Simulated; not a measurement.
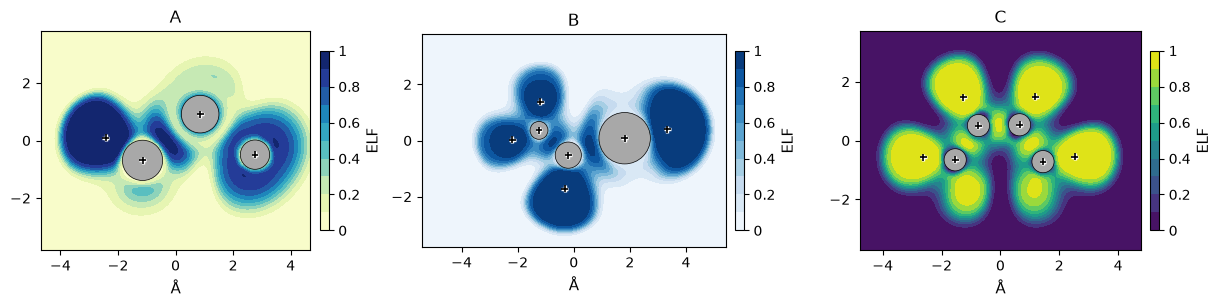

The electron localisation function of 3 systems, each on a plane through atoms (crosses mark nuclei in the plane; grey discs cover the cores).

All numbers below come from isolated molecule in a Gaussian basis; Kohn-Sham density functional theory, functional PBE0.

System 1: C4H7Li, the plane of atoms C2, C1 and H6. Geometry: B3LYP-D3(BJ)/def2-SVP.

```yaml
atoms:
  - { symbol: C, position_ang: [0.6285, 1.3558, 0.4709] }
  - { symbol: C, position_ang: [0.4453, -0.0355, 0.3581] }
  - { symbol: C, position_ang: [-0.0890, -0.6904, -0.7564] }
  - { symbol: C, position_ang: [-0.8323, 0.0886, -1.8116] }
  - { symbol: Li, position_ang: [1.4224, 0.5653, -1.3105] }
  - { symbol: H, position_ang: [1.1072, 1.7651, 1.3631] }
  - { symbol: H, position_ang: [-0.0589, 2.0396, -0.0425] }
  - { symbol: H, position_ang: [0.9246, -0.6710, 1.1153] }
  - { symbol: H, position_ang: [-0.1735, -1.7785, -0.7614] }
  - { symbol: H, position_ang: [-1.1781, -0.5559, -2.6326] }
  - { symbol: H, position_ang: [-0.2302, 0.9087, -2.3001] }
  - { symbol: H, position_ang: [-1.7061, 0.6447, -1.4168] }
```

System 2: ClH5SiSn (SMILES [SiH3][SnH2][Cl]), the plane of atoms Sn3, Si2 and H6. Geometry: PBE0-D3(BJ)/def2-SVP; core potentials replace the inner electrons of Sn.

```
atom    x (Å)    y (Å)    z (Å)
  Cl  -2.9942  -3.6196   0.1465
  Si  -1.6539   0.0323   0.5555
  Sn  -1.6648  -2.0183  -0.9864
   H  -3.0558   0.5066   0.7439
   H  -1.0644  -0.3516   1.8710
   H  -0.8362   1.1220  -0.0595
   H  -0.1376  -2.7632  -1.2010
   H  -2.4325  -1.7757  -2.4981
```

System 3: BGaH4N (charge +1), the molecular plane. Geometry: PBE0-D3(BJ)/def2-SVP.

```xyz
7

B     0.7582   -0.3946    0.2869
Ga   -0.8409   -1.6754    0.7327
N     0.8102    0.3671   -0.8481
H     1.6171   -0.4024    1.1296
H    -1.9576   -2.6568    1.1790
H     1.6087    0.9753   -1.0225
H     0.1192    0.4138   -1.5891
```

**Which map belongs to which system?**

Panel A is system 2, ClH5SiSn: the plane holds Cl, Si, Sn and H. Sn–Cl (2.37 Å): the ELF peaks at about 0.80 in the valence shell of Cl, 0.9 Å from its nucleus, and drops to about 0.15 between the two atoms. Panel B is system 3, BGaH4N: the plane holds B, Ga, N and H. B–N (1.37 Å): the ELF peaks at about 0.90 between the atoms (a short, strongly polar bond). Panel C is system 1, C4H7Li: the plane holds C and H. C–C (1.40 Å): the ELF peaks at about 0.95 between the atoms (a covalent bond).

Cost: 3 timed runs behind this (inputs of 7 to 12 atoms) took 6 to 7.2 s of wall time each, on 1 to 2 threads of Arm Neoverse V2. Launch command of the longest: `dft run input.yaml --threads 2 --pin off --max-ram 4350MiB --events-out events.jsonl --progress --plain --runs-dir runs`. The hosts were shared with other jobs. The program was a development build.
